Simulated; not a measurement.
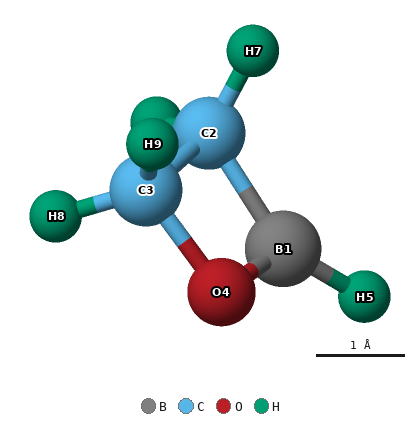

**Figure 1.** The structure as given in the input (ball-and-stick view, seen at a tilt; atoms are numbered from 1 in the order of the input).

# Geometry relaxation, with input and output: C₂H₅BO

The run: geometry relaxation of C₂H₅BO. Method and program: MP2/6-31G*, RHF.

The geometry comes from this level: PBE0-D4/def2-TZVP. Figures and captions count atoms from 1; the log counts them from 0 in places.

Input file:
```yaml
crystal:
  periodic: [false, false, false]
  atoms:
    - {symbol: B, position_ang: [-0.402600, 0.301700, -1.082000]}
    - {symbol: C, position_ang: [0.506000, 0.617000, 0.171000]}
    - {symbol: C, position_ang: [-0.098600, -0.719600, 0.617700]}
    - {symbol: O, position_ang: [-0.884800, -0.878500, -0.596200]}
    - {symbol: H, position_ang: [-0.697000, 0.772800, -2.139500]}
    - {symbol: H, position_ang: [0.236300, 1.479000, 0.782200]}
    - {symbol: H, position_ang: [1.586200, 0.614100, 0.021000]}
    - {symbol: H, position_ang: [-0.757600, -0.681300, 1.487200]}
    - {symbol: H, position_ang: [0.600600, -1.551500, 0.721500]}
basis:
  gaussian:
    orbitals: "6-31G*"
correlation:
  method: mp2
relax:
  f_tol: 0.002
output: {orbitals: {seedname: orbitals}}
```

Hardware: 1 thread of AMD EPYC (Zen 5), 16 GiB of memory available, shared host.

Command:
```bash
dft run run.yaml --threads 1 --pin off --max-ram 3480MiB --events-out events.jsonl --progress --plain --runs-dir runs
```

Log:
```
The last accepted step is kept in runs//last_step.txt (removed where the run ends without a failure and the disk answers)
Functional definition: HF
  name "HF"
  exchange = exact_x
  correlation = 0
these checks for a lower state are left out or cut short: cluster_reference
806 factors; integrals over basis functions are off by at most 3.5e-4 eV
mean field evaluation 1: about -4846.6649 eV, gradient 3.2e1 eV
mean field evaluation 2: about -4846.6627 eV, gradient 3.2e1 eV
mean field evaluation 4: about -4849.0553 eV, gradient 3.8e0 eV
mean field evaluation 8: about -4849.0949 eV, gradient 3.6e-2 eV
mean field -4849.09492363 eV, -178.2009516088 hartree, gradient 2.9e-6 eV, S^2 0.000000; 0 other end points of the search recorded, 0 dependent functions left out
4 core orbitals not correlated: weight in the atoms' cores, before any rotation towards them, 1.000 or more for the frozen orbitals, at most 0.000 for the correlated occupied ones
reference -4849.09492363 eV, -178.2009516088 hartree; 11, 11 occupied and 55, 55 virtual orbitals, 806 factors
second order -13.87193244 eV of doubles, -0.00000000 eV of singles
the calculation of the forces begins
relax step   1: F+E_penalty+E_count = -4862.96685607 eV  Δ(F+E_penalty+E_count) = +0.000e0 eV  max|allowed force component| = 5.356e-1 eV/Å  Δτ_max = 0.0000 Å  (38 SCF iters, accepted)
these checks for a lower state are left out or cut short: starts, cluster_reference, orbital_swaps, neighbouring_geometries, increment
806 factors; integrals over basis functions are off by at most 3.5e-4 eV
mean field evaluation 16: about -4849.0867 eV, gradient 1.4e-3 eV
mean field -4849.08359911 eV, -178.2005354402 hartree, gradient 1.4e-6 eV, S^2 0.000000; 0 other end points of the search recorded, 0 dependent functions left out
4 core orbitals not correlated: weight in the atoms' cores, before any rotation towards them, 1.000 or more for the frozen orbitals, at most 0.000 for the correlated occupied ones
reference -4849.08359911 eV, -178.2005354402 hartree; 11, 11 occupied and 55, 55 virtual orbitals, 806 factors
second order -13.89158424 eV of doubles, -0.00000000 eV of singles
the calculation of the forces begins
relax step   2: F+E_penalty+E_count = -4862.97518334 eV  Δ(F+E_penalty+E_count) = -8.327e-3 eV  max|allowed force component| = 3.065e-1 eV/Å  Δτ_max = 0.0097 Å  (37 SCF iters, accepted)
these checks for a lower state are left out or cut short: starts, cluster_reference, orbital_swaps, neighbouring_geometries, increment
806 factors; integrals over basis functions are off by at most 3.6e-4 eV
mean field -4849.06887470 eV, -178.1999943283 hartree, gradient 1.4e-6 eV, S^2 0.000000; 0 other end points of the search recorded, 0 dependent functions left out
4 core orbitals not correlated: weight in the atoms' cores, before any rotation towards them, 1.000 or more for the frozen orbitals, at most 0.000 for the correlated occupied ones
reference -4849.06887470 eV, -178.1999943283 hartree; 11, 11 occupied and 55, 55 virtual orbitals, 806 factors
second order -13.90894151 eV of doubles, -0.00000000 eV of singles
the calculation of the forces begins
mean field evaluation 32: about -4849.0689 eV, gradient 1.4e-6 eV
relax step   3: F+E_penalty+E_count = -4862.97781621 eV  Δ(F+E_penalty+E_count) = -2.633e-3 eV  max|allowed force component| = 2.727e-2 eV/Å  Δτ_max = 0.0066 Å  (37 SCF iters, accepted)
these checks for a lower state are left out or cut short: starts, cluster_reference, orbital_swaps, neighbouring_geometries, increment
806 factors; integrals over basis functions are off by at most 3.5e-4 eV
mean field -4849.06773611 eV, -178.1999524858 hartree, gradient 9.9e-7 eV, S^2 0.000000; 0 other end points of the search recorded, 0 dependent functions left out
4 core orbitals not correlated: weight in the atoms' cores, before any rotation towards them, 1.000 or more for the frozen orbitals, at most 0.000 for the correlated occupied ones
reference -4849.06773611 eV, -178.1999524858 hartree; 11, 11 occupied and 55, 55 virtual orbitals, 806 factors
second order -13.91013791 eV of doubles, -0.00000000 eV of singles
the calculation of the forces begins
relax step   4: F+E_penalty+E_count = -4862.97787402 eV  Δ(F+E_penalty+E_count) = -5.781e-5 eV  max|allowed force component| = 8.668e-3 eV/Å  Δτ_max = 0.0012 Å  (28 SCF iters, accepted)
these checks for a lower state are left out or cut short: starts, cluster_reference, orbital_swaps, neighbouring_geometries, increment
806 factors; integrals over basis functions are off by at most 3.5e-4 eV
mean field -4849.06773985 eV, -178.1999526235 hartree, gradient 1.4e-6 eV, S^2 0.000000; 0 other end points of the search recorded, 0 dependent functions left out
4 core orbitals not correlated: weight in the atoms' cores, before any rotation towards them, 1.000 or more for the frozen orbitals, at most 0.000 for the correlated occupied ones
reference -4849.06773985 eV, -178.1999526235 hartree; 11, 11 occupied and 55, 55 virtual orbitals, 806 factors
second order -13.91013690 eV of doubles, -0.00000000 eV of singles
the calculation of the forces begins
relax step   5: F+E_penalty+E_count = -4862.97787675 eV  Δ(F+E_penalty+E_count) = -2.727e-6 eV  max|allowed force component| = 5.675e-3 eV/Å  Δτ_max = 0.0009 Å  (28 SCF iters, accepted)
these checks for a lower state are left out or cut short: starts, cluster_reference, orbital_swaps, neighbouring_geometries, increment
806 factors; integrals over basis functions are off by at most 3.5e-4 eV
mean field -4849.06775083 eV, -178.1999530267 hartree, gradient 7.0e-6 eV, S^2 0.000000; 0 other end points of the search recorded, 0 dependent functions left out
4 core orbitals not correlated: weight in the atoms' cores, before any rotation towards them, 1.000 or more for the frozen orbitals, at most 0.000 for the correlated occupied ones
reference -4849.06775083 eV, -178.1999530267 hartree; 11, 11 occupied and 55, 55 virtual orbitals, 806 factors
second order -13.91012883 eV of doubles, -0.00000000 eV of singles
the calculation of the forces begins
relax step   6: F+E_penalty+E_count = -4862.97787966 eV  Δ(F+E_penalty+E_count) = -2.909e-6 eV  max|allowed force component| = 5.997e-4 eV/Å  Δτ_max = 0.0005 Å  (23 SCF iters, accepted)
these checks for a lower state are left out or cut short: cluster_reference
806 factors; integrals over basis functions are off by at most 3.5e-4 eV
mean field evaluation 64: about -4849.0677 eV, gradient 3.6e-2 eV
```

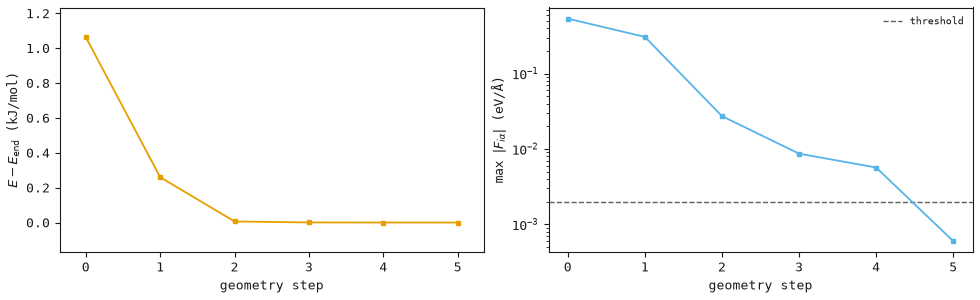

**Figure 2.** Progress of the relaxation, step by step (the first geometry is step 0 here and step 1 in the log).

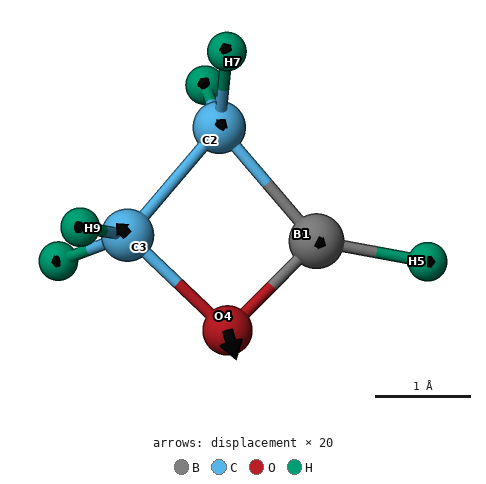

**Figure 3.** The starting structure with the displacements as black arrows, magnified 20 times (ball-and-stick view, seen at a tilt). The two geometries are laid on each other by the best rigid fit. After 5 geometry steps the energy has fallen by 1.06 kJ/mol. The largest force component goes from 0.54 to 0.0006 eV/Å. The atom that moves furthest after the best rigid fit is O4 (0.017 Å). By element the largest moves are O 0.017 Å, C 0.009 Å, B 0.006 Å, H 0.005 Å. Among the contacts that change: C3–O4 1.455 → 1.478 Å, B1–O4 1.364 → 1.375 Å, B1–C2 1.580 → 1.586 Å, C2–C3 1.533 → 1.538 Å. (Atoms are counted from 1 in the order of the input.)

```
mean field -4849.06775083 eV, -178.1999530267 hartree, gradient 7.0e-6 eV, S^2 0.000000; 1 other end points of the search recorded, 0 dependent functions left out
4 core orbitals not correlated: weight in the atoms' cores, before any rotation towards them, 1.000 or more for the frozen orbitals, at most 0.000 for the correlated occupied ones
reference -4849.06775083 eV, -178.1999530267 hartree; 11, 11 occupied and 55, 55 virtual orbitals, 806 factors
second order -13.91012883 eV of doubles, -0.00000000 eV of singles
the calculation of the forces begins
Total energy: -4862.97787966 eV, -178.7111408327 hartree
Atom 0 at    -0.404852     0.302616    -1.087134 Å, force     0.000090     0.000600    -0.000240 eV/Å
Atom 1 at     0.508410     0.622011     0.169627 Å, force     0.000014    -0.000069    -0.000065 eV/Å
Atom 2 at    -0.093696    -0.718260     0.624869 Å, force    -0.000074    -0.000008     0.000068 eV/Å
Atom 3 at    -0.895756    -0.887416    -0.605360 Å, force     0.000017    -0.000397     0.000358 eV/Å
Atom 4 at    -0.697598     0.775070    -2.143170 Å, force     0.000063    -0.000118     0.000101 eV/Å
Atom 5 at     0.237500     1.481938     0.786375 Å, force    -0.000029     0.000011     0.000031 eV/Å
Atom 6 at     1.590904     0.614761     0.023325 Å, force    -0.000035    -0.000023    -0.000042 eV/Å
Atom 7 at    -0.758895    -0.682353     1.490993 Å, force     0.000036    -0.000023    -0.000149 eV/Å
Atom 8 at     0.602483    -1.554667     0.723375 Å, force    -0.000081     0.000027    -0.000062 eV/Å
Dipole moment:     0.234719     0.108577     0.292881 e Å
Checks for a lower state left out: cluster_reference
```

Trajectory as extended XYZ (Å, eV, eV/Å), 6 frames, from step=1 to step=6:
```
9
Properties=species:S:1:pos:R:3:forces:R:3 step=1 energy=-4862.96686
B    -0.4026    0.3017   -1.0820    0.0694   0.3403  -0.2649
C     0.5060    0.6170    0.1710    0.1515   0.2154   0.0263
C    -0.0986   -0.7196    0.6177    0.2800   0.0361   0.4563
O    -0.8848   -0.8785   -0.5962   -0.5356  -0.5220  -0.3563
H    -0.6970    0.7728   -2.1395    0.0023  -0.0180   0.0249
H     0.2363    1.4790    0.7822   -0.0160   0.0390   0.0604
H     1.5862    0.6141    0.0210    0.0708  -0.0170   0.0115
H    -0.7576   -0.6813    1.4872   -0.0435  -0.0158   0.0390
H     0.6006   -1.5515    0.7215    0.0210  -0.0580   0.0028
9
Properties=species:S:1:pos:R:3:forces:R:3 step=2 energy=-4862.97518
B    -0.4043    0.3019   -1.0855    0.0363   0.1515  -0.1062
C     0.5080    0.6212    0.1700    0.0417   0.0592   0.0055
C    -0.0972   -0.7186    0.6190    0.1771   0.0082   0.3065
O    -0.8911   -0.8841   -0.6009   -0.2384  -0.1954  -0.2016
H    -0.6988    0.7724   -2.1422    0.0009  -0.0042   0.0060
H     0.2383    1.4811    0.7866   -0.0118   0.0052   0.0099
H     1.5903    0.6149    0.0243    0.0124  -0.0101  -0.0035
H    -0.7577   -0.6822    1.4889   -0.0201  -0.0002  -0.0021
H     0.6010   -1.5529    0.7228    0.0019  -0.0142  -0.0145
9
Properties=species:S:1:pos:R:3:forces:R:3 step=3 energy=-4862.97782
B    -0.4049    0.3035   -1.0879    0.0076  -0.0092   0.0191
C     0.5084    0.6221    0.1695   -0.0025  -0.0026   0.0020
C    -0.0943   -0.7187    0.6243    0.0257   0.0136   0.0273
O    -0.8952   -0.8866   -0.6055   -0.0192  -0.0158  -0.0137
H    -0.6983    0.7749   -2.1441    0.0009   0.0032  -0.0007
H     0.2376    1.4819    0.7867    0.0013  -0.0021  -0.0017
H     1.5910    0.6146    0.0235   -0.0033   0.0003   0.0003
H    -0.7584   -0.6831    1.4919   -0.0016   0.0041  -0.0184
H     0.6025   -1.5550    0.7247   -0.0089   0.0084  -0.0141
9
Properties=species:S:1:pos:R:3:forces:R:3 step=4 energy=-4862.97787
B    -0.4047    0.3028   -1.0874   -0.0027  -0.0060   0.0087
C     0.5086    0.6223    0.1697   -0.0038  -0.0081  -0.0021
C    -0.0938   -0.7183    0.6247    0.0047   0.0031   0.0082
O    -0.8958   -0.8873   -0.6053    0.0020   0.0050  -0.0055
H    -0.6979    0.7747   -2.1434    0.0014   0.0020  -0.0016
H     0.2376    1.4821    0.7866   -0.0003  -0.0013  -0.0013
H     1.5911    0.6149    0.0235   -0.0012  -0.0001   0.0001
H    -0.7589   -0.6826    1.4911    0.0014   0.0016  -0.0038
H     0.6023   -1.5549    0.7235   -0.0014   0.0038  -0.0026
9
Properties=species:S:1:pos:R:3:forces:R:3 step=5 energy=-4862.97788
B    -0.4050    0.3026   -1.0871    0.0021  -0.0001  -0.0011
C     0.5083    0.6218    0.1695    0.0030   0.0057   0.0029
C    -0.0938   -0.7183    0.6249    0.0012   0.0012  -0.0033
O    -0.8957   -0.8876   -0.6054   -0.0009   0.0000   0.0013
H    -0.6975    0.7754   -2.1431   -0.0011  -0.0015   0.0003
H     0.2374    1.4817    0.7863    0.0008   0.0003  -0.0009
H     1.5909    0.6145    0.0234   -0.0030   0.0004  -0.0004
H    -0.7589   -0.6822    1.4910   -0.0017  -0.0012   0.0008
H     0.6028   -1.5542    0.7235   -0.0003  -0.0047   0.0004
9
Properties=species:S:1:pos:R:3:forces:R:3 step=6 energy=-4862.97788
B    -0.4049    0.3026   -1.0871    0.0001   0.0006  -0.0002
C     0.5084    0.6220    0.1696    0.0000  -0.0001  -0.0001
C    -0.0937   -0.7183    0.6249   -0.0001   0.0000   0.0001
O    -0.8958   -0.8874   -0.6054    0.0000  -0.0004   0.0004
H    -0.6976    0.7751   -2.1432    0.0001  -0.0001   0.0001
H     0.2375    1.4819    0.7864    0.0000   0.0000   0.0000
H     1.5909    0.6148    0.0233    0.0000   0.0000   0.0000
H    -0.7589   -0.6824    1.4910    0.0000   0.0000  -0.0001
H     0.6025   -1.5547    0.7234   -0.0001   0.0000  -0.0001
```

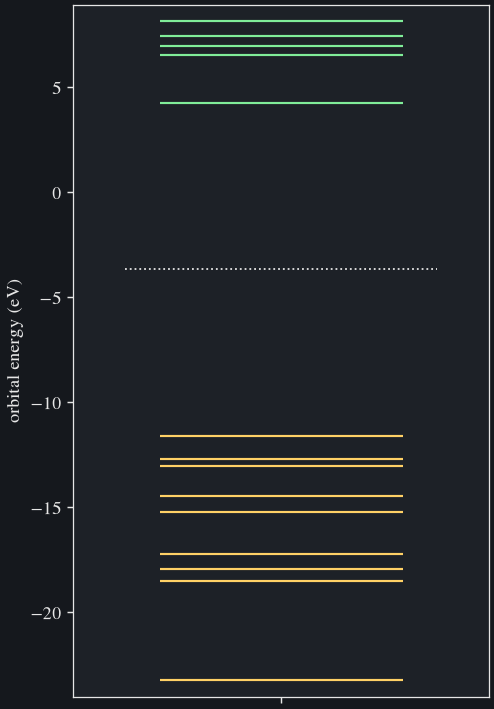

**Figure 4.** Orbital energies near the frontier (SCF reference); the dotted line parts filled from empty levels, and levels within 0.02 eV of each other stand side by side. Highest filled −11.61 eV, lowest empty 4.26 eV, 15.87 eV apart.

Summary:

```json
{"quantity": "outcome", "value": "converged"}
{"quantity": "total energy", "value": "−178.711141 hartree"}
{"quantity": "SCF energy", "value": "−178.199953 hartree"}
{"quantity": "MP2 energy", "value": "−178.711141 hartree"}
{"quantity": "correlation energy", "value": "−0.511188 hartree"}
{"quantity": "basis functions", "value": "70"}
{"quantity": "largest force", "value": "0.001 eV/Å"}
{"quantity": "SCF solution under orbital rotations", "value": "stable"}
{"quantity": "HOMO of the SCF reference", "value": "−11.61 eV"}
{"quantity": "LUMO of the SCF reference", "value": "4.26 eV"}
{"quantity": "wall time", "value": "6 s"}
{"quantity": "peak memory", "value": "0.15 GiB"}
```
